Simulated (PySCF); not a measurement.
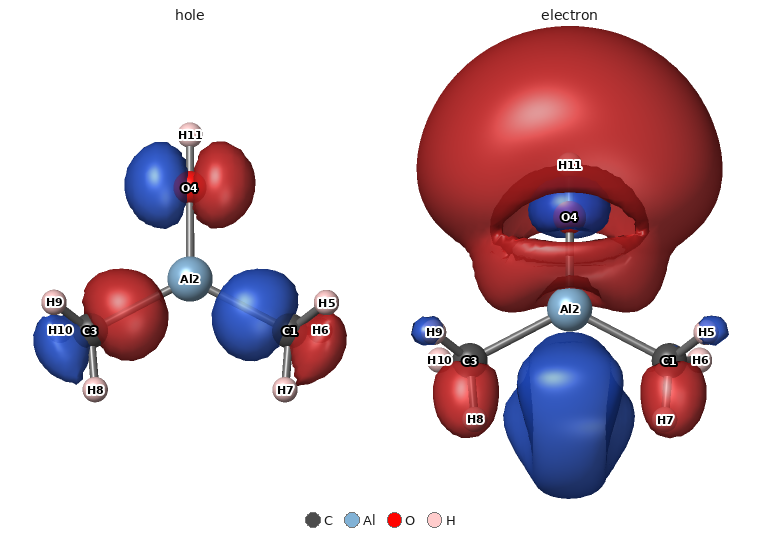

Figure. C2H7AlO, SMILES `C[Al](C)O`. Leading natural transition orbital pair of S₃ (full linear response singlet states); the surfaces enclose about 70 % of each orbital's density.

Method: CAM-B3LYP/def2-SVPD; geometry: GFN2-xTB; program: PySCF. No frequency check shows the geometry to be a minimum.

Geometry (Å), atoms numbered from 1:

```
C1       1.7685   -0.8798   -0.0009
Al2      0.0002    0.0524    0.0048
C3      -1.7672   -0.8820   -0.0009
O4      -0.0017    1.6999   -0.0016
H5       2.4166   -0.5078    0.7973
H6       2.3072   -0.7058   -0.9364
H7       1.6844   -1.9603    0.1235
H8      -1.6817   -1.9624    0.1235
H9      -2.4157   -0.5108    0.7973
H10     -2.3061   -0.7088   -0.9364
H11     -0.0021    2.6458   -0.0075
```

> Where does the state lie, and where do hole and electron sit?

7.42 eV (167 nm), f = 0.006, diffuse (Rydberg-like) orbital; the leading pair carries 81 %; hole on O4 (36 %), C1 and C3 (18 % each) and Al2 (14 %), electron on H11 (32 %), Al2 (25 %) and O4 (15 %) (atom shares of so diffuse an orbital are rough) (shares are of the whole state, not of the leading pair alone); their centroids lie 0.8 Å apart. In canonical orbitals it is mainly HOMO → LUMO+2 (70 %). The HOMO–LUMO gap is 9.10 eV.

Timing: the PySCF run behind this (11 atoms in its input) took 11 min (wall time) on one thread of Intel Xeon Platinum 8259CL (Skylake/Cascade Lake). The host was shared with other jobs, which can slow a run.
